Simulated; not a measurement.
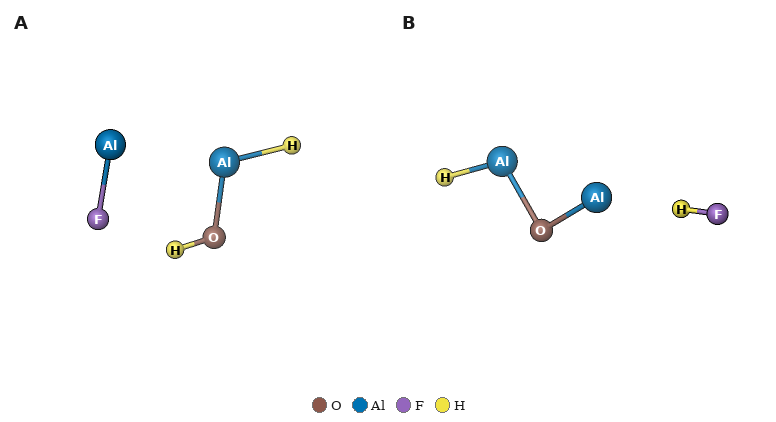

2 stationary structures of one formula. State: charge −1, singlet. Geometries: PBE-D4/def2-SVPD. Electronic energies: PBE-D4/def2-SVPD, without zero-point energy. No frequency run is at hand to confirm each as a minimum.

Question: Rank them by energy, lowest first.

Answer: A is lowest (Cs); B lies 20.8 kcal/mol above it (Cs).

Cost: of two timed runs behind this (inputs of 6 atoms), the shorter took 42 s of wall time and the longer 52 s, on 2 threads of Arm Neoverse V2. The hosts were shared with other jobs. The program was a development build.
